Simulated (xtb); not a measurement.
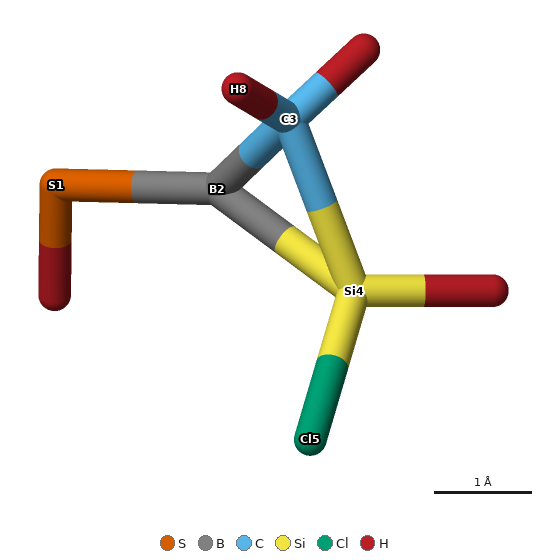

The structure (stick view, seen at a tilt; atoms are numbered from 1 in the order of the input).

Frequency calculation of CH4BClSSi (part 1 of 2)

System: CH4BClSSi, SMILES SB1C[SiH]1Cl.
Method: GFN2-xTB (xtb 6.7.1 later snapshot).

The geometry was optimised with GFN2-xTB.

Log:
```
* xtb version 6.7.1
   ID    Z sym.   atoms
    1   16 s      1
    2    5 b      2
    3    6 c      3
    4   14 si     4
    5   17 cl     5
    6    1 h      6-9

           -------------------------------------------------
          |                Calculation Setup                |
           -------------------------------------------------

          program call               : xtb mol.coord -I xtb.inp --hess -P 1
          coordinate file            : mol.coord
          omp threads                :                     1

           -------------------------------------------------
          |                 G F N 2 - x T B                 |
           -------------------------------------------------

      * Hamiltonian:
        H0-scaling (s, p, d)           1.850000    2.230000    2.230000
        zeta-weighting                 0.500000
      * Dispersion:
        s8                             2.700000
        a1                             0.520000
        a2                             5.000000
        s9                             5.000000
      * Repulsion:
        kExp                           1.500000    1.000000
        rExp                           1.000000
      * Coulomb:
        alpha                          2.000000
        third order                    shell-resolved
        anisotropic                    true
        a3                             3.000000
        a5                             4.000000
        cn-shift                       1.200000
        cn-exp                         4.000000
        max-rad                        5.000000

          ...................................................
          :                      SETUP                      :
          :.................................................:
          :  # basis functions                  42          :
          :  # atomic orbitals                  39          :
          :  # shells                           17          :
          :  # electrons                        28          :
          :  max. iterations                   250          :
          :  Hamiltonian                  GFN2-xTB          :
          :  restarted?                      false          :
          :  GBSA solvation                  false          :
          :  PC potential                    false          :
          :  electronic temp.          300.0000000     K    :
          :  accuracy                    1.0000000          :
          :  -> integral cutoff          0.2500000E+02      :
          :  -> integral neglect         0.1000000E-07      :
          :  -> SCF convergence          0.1000000E-05 Eh   :
          :  -> wf. convergence          0.1000000E-03 e    :
          :  Broyden damping             0.4000000          :
          :  net charge                          0          :
          :  unpaired electrons                  0          :
          ...................................................

 iter      E             dE          RMSdq      gap      omega  full diag
   1    -14.7735094 -0.147735E+02  0.935E+00    2.97       0.0  T
   2    -14.7923268 -0.188174E-01  0.737E+00    1.46       1.0  T
   3    -14.9207797 -0.128453E+00  0.408E+00    2.88       1.0  T
   4    -14.9774089 -0.566291E-01  0.262E+00    2.10       1.0  T
   5    -15.0247269 -0.473180E-01  0.938E-01    2.36       1.0  T
   6    -15.0267318 -0.200495E-02  0.721E-01    2.54       1.0  T
   7    -15.0289690 -0.223715E-02  0.226E-01    2.48       1.0  T
   8    -15.0290208 -0.518203E-04  0.710E-02    2.46       1.0  T
   9    -15.0290180  0.280282E-05  0.457E-02    2.46       1.0  T
  10    -15.0290318 -0.138566E-04  0.211E-02    2.46       1.6  T
  11    -15.0290327 -0.841278E-06  0.131E-02    2.46       2.5  T
  12    -15.0290326  0.762216E-07  0.119E-02    2.46       2.8  T
  13    -15.0290333 -0.684493E-06  0.466E-03    2.46       7.2  T
  14    -15.0290333 -0.108917E-07  0.229E-03    2.46      14.6  T
  15    -15.0290333 -0.130893E-07  0.140E-03    2.46      23.9  T
  16    -15.0290333 -0.128234E-07  0.783E-04    2.46      42.6  T
  17    -15.0290333 -0.310560E-08  0.151E-04    2.46     220.3  T

   *** convergence criteria satisfied after 17 iterations ***

         #    Occupation            Energy/Eh            Energy/eV
      -------------------------------------------------------------
         1        2.0000           -1.0557854             -28.7294
       ...           ...                  ...                  ...
         8        2.0000           -0.4520622             -12.3012
         9        2.0000           -0.4512792             -12.2799
        10        2.0000           -0.4388785             -11.9425
        11        2.0000           -0.4323143             -11.7639
        12        2.0000           -0.4063025             -11.0561
        13        2.0000           -0.3922337             -10.6732
        14        2.0000           -0.3520063              -9.5786 (HOMO)
        15                         -0.2614911              -7.1155 (LUMO)
        16                         -0.2111393              -5.7454
        17                         -0.1683809              -4.5819
        18                         -0.1669866              -4.5439
        19                         -0.1257122              -3.4208
       ...                                ...                  ...
        39                          0.9584233              26.0800
      -------------------------------------------------------------
                  HL-Gap            0.0905152 Eh            2.4630 eV
             Fermi-level           -0.3067487 Eh           -8.3471 eV

 SCC (total)                   0 d,  0 h,  0 min,  0.009 sec
 SCC setup                      ...        0 min,  0.000 sec (  1.087%)
 Dispersion                     ...        0 min,  0.000 sec (  0.470%)
 classical contributions        ...        0 min,  0.000 sec (  0.101%)
 integral evaluation            ...        0 min,  0.001 sec ( 11.174%)
 iterations                     ...        0 min,  0.006 sec ( 66.563%)
 molecular gradient             ...        0 min,  0.002 sec ( 19.589%)
 printout                       ...        0 min,  0.000 sec (  0.855%)

         :::::::::::::::::::::::::::::::::::::::::::::::::::::
         ::                     SUMMARY                     ::
         :::::::::::::::::::::::::::::::::::::::::::::::::::::
         :: total energy             -14.921470424842 Eh    ::
         :: gradient norm              0.000031482457 Eh/a0 ::
         :: HOMO-LUMO gap              2.463043338612 eV    ::
         ::.................................................::
         :: SCC energy               -15.029021940384 Eh    ::
         :: -> isotropic ES            0.042872602391 Eh    ::
         :: -> anisotropic ES         -0.000655755002 Eh    ::
         :: -> anisotropic XC          0.001038974718 Eh    ::
         :: -> dispersion             -0.006473275969 Eh    ::
         :: repulsion energy           0.107551515542 Eh    ::
         :: add. restraining           0.000000000000 Eh    ::
         :: total charge               0.000000000000 e     ::
         :::::::::::::::::::::::::::::::::::::::::::::::::::::

           -------------------------------------------------
          |                Numerical Hessian                |
           -------------------------------------------------
step length          :   0.05000
SCC accuracy         :   0.30000
Hessian scale factor :   1.00000
frozen atoms in %    :   0.00000    0
RMS gradient         :   0.00003
estimated CPU  time      0.01 min

writing file <hessian>, containing the non-mass-weighted Hessian matrix in atomic units (Eₕ/Bohr²).

 projected vibrational frequencies (cm⁻¹)
eigval :       -0.00     0.00     0.00     0.00     0.00     0.00
eigval :       49.42   134.60   219.56   226.34   362.28   428.33
eigval :      441.79   471.49   594.02   625.78   653.04   769.81
eigval :      798.02   919.96   966.51  1182.86  1415.44  2340.75
eigval :     2387.09  3021.56  3057.78
           -------------------------------------------------
          |                Property Printout                |
           -------------------------------------------------

    * Orbital Energies and Occupations

         #    Occupation            Energy/Eh            Energy/eV
      -------------------------------------------------------------
         1        2.0000           -1.0557854             -28.7294
         2        2.0000           -0.7167001             -19.5024
         3        2.0000           -0.7122373             -19.3810
         4        2.0000           -0.5562697             -15.1369
         5        2.0000           -0.5075844             -13.8121
         6        2.0000           -0.4808748             -13.0853
         7        2.0000           -0.4737428             -12.8912
         8        2.0000           -0.4520615             -12.3012
         9        2.0000           -0.4512789             -12.2799
        10        2.0000           -0.4388784             -11.9425
        11        2.0000           -0.4323141             -11.7639
        12        2.0000           -0.4063016             -11.0560
        13        2.0000           -0.3922331             -10.6732
        14        2.0000           -0.3520060              -9.5786 (HOMO)
        15                         -0.2614904              -7.1155 (LUMO)
        16                         -0.2111392              -5.7454
        17                         -0.1683804              -4.5819
        18                         -0.1669862              -4.5439
        19                         -0.1257121              -3.4208
        20                         -0.0879386              -2.3929
        21                         -0.0735752              -2.0021
        22                         -0.0609238              -1.6578
        23                         -0.0202859              -0.5520
        24                         -0.0143951              -0.3917
        25                          0.0172632               0.4698
       ...                                ...                  ...
        39                          0.9584238              26.0800
      -------------------------------------------------------------
                  HL-Gap            0.0905157 Eh            2.4631 eV
             Fermi-level           -0.3067482 Eh           -8.3470 eV

     #   Z          covCN         q      C6AA      α(0)
     1  16          1.825    -0.254   151.944    20.747
     2   5          2.750     0.202    18.305     7.161
     3   6          3.617    -0.243    25.971     7.351
     4  14          3.537     0.424   101.291    19.406
     5  17          0.803    -0.281   107.991    15.897
     6   1          0.923     0.157     1.345     1.814
     7   1          0.925     0.030     2.583     2.513
     8   1          0.925     0.031     2.570     2.507
     9   1          0.921    -0.068     4.551     3.336

 Mol. C6AA /au·bohr⁶  :       2346.593984
 Mol. C8AA /au·bohr⁸  :      98589.779233
 Mol. α(0) /au        :         80.732260

Wiberg/Mayer (AO) data.
largest (>0.10) Wiberg bond orders for each atom

 ---------------------------------------------------------------------------
     #   Z sym  total        # sym  WBO       # sym  WBO       # sym  WBO
```

Cost: the xtb run behind this (9 atoms in its input) took 0.41 s on one thread of Arm Neoverse V1. Command: `xtb mol.coord -I xtb.inp --hess -P 1 > run.log 2> xtb.err`. The host was shared, so the time is rough.
